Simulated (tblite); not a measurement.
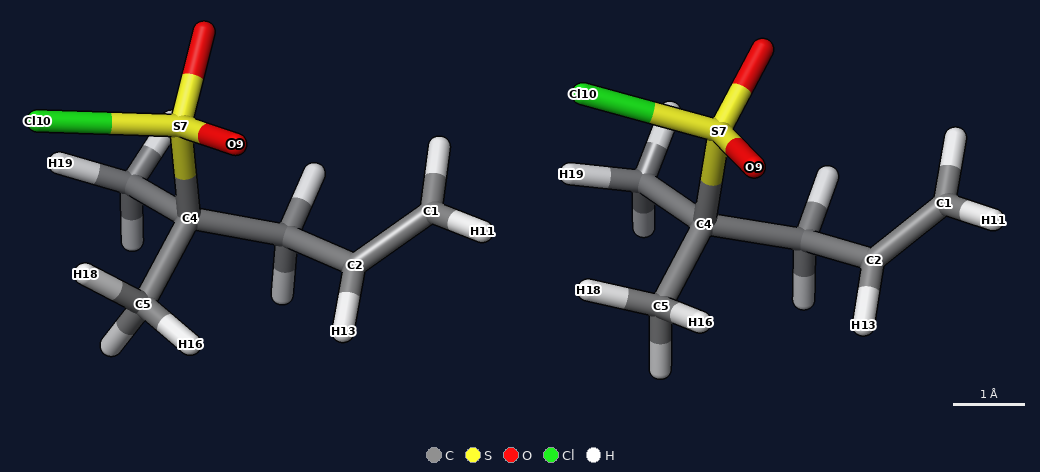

Two geometries of C₆H₁₁ClO₂S, drawn at one scale. One is the start of a relaxation, the other its converged end. A stick model, seen at a tilt.

Method: GFN2-xTB geometry optimisation, gas phase (tblite). 

Which geometry has the lower energy?

Answer. The right one is the relaxed one. The largest move after the best rigid fit is that of an O atom, 0.60 Å. Largest moves by element: O 0.60 Å, H 0.55 Å, Cl 0.54 Å, S 0.28 Å, C 0.17 Å. Near-neighbour distances that change, for instance: C–S 1.768 → 1.844 Å, O–S 1.489 → 1.428 Å, Cl–S 2.089 → 2.046 Å, C–H 1.125 → 1.088 Å. Bond angles that change, for instance: C–C–S 115.3° → 103.1°, O–S–O 111.4° → 118.8°, C–C–H 102.7° → 109.7°. Groups turn about C–C by about 30°. Over 83 geometry steps the energy falls by 0.799 eV.

Time and hardware: the GFN2-xTB geometry optimisation behind this (21 atoms in its input) took 0.76 s on one thread of Arm Neoverse V2, with a peak memory of 0.18 GiB. The host was shared, so the time is rough.
